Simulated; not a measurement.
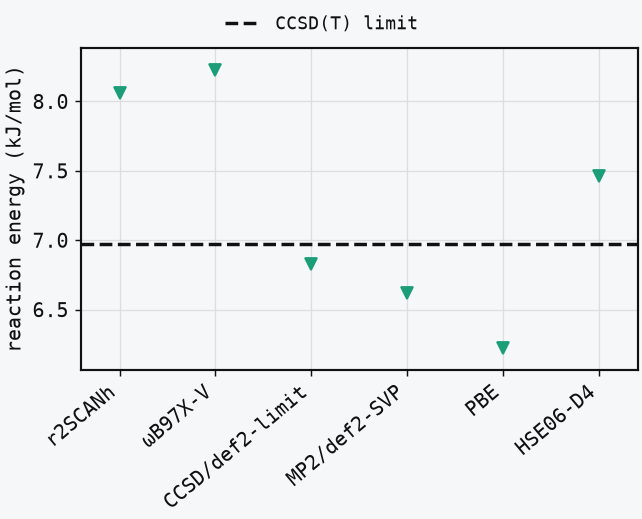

Electronic reaction energy of C₄H₁₁N (CCNCC) + GeNH₅ ([NH2][GeH3]) → C₂H₉GeN (CC[NH][GeH3]) + C₂H₇N (CCN) (SMILES in brackets) at several levels (functionals in def2-TZVPP unless a basis is named), isolated molecules at PBE0-D4 triple-zeta geometries, minima by their frequencies, no zero-point or thermal terms. The line is frozen-core CCSD(T) at the basis limit (MP2 extrapolated from triple and quadruple zeta, plus CCSD(T) less MP2 in a smaller set). No dispersion term is added to r2SCANh and PBE. The distance of MP2/def2-SVP to the limit includes basis error.

### Which level comes closest to the line (CCSD(T) limit), and which misses most?

Closest CCSD/def2-limit (6.8 kJ/mol), against 7.0 kJ/mol; farthest ωB97X-V (8.2 kJ/mol).

### What do zero-point energy and temperature add?

Zero-point change 0.9 kJ/mol; at 298.15 K and 1 bar the CCSD(T) limit plus thermal terms gives an enthalpy of reaction of 7.9 and a free energy of 7.3 kJ/mol (harmonic PBE0-D4 modes, ideal gas).

Caveats: no scalar relativity up to krypton; outer-core shells are correlated without core-valence functions, which makes the correlated values less sure; one conformer of each flexible molecule.
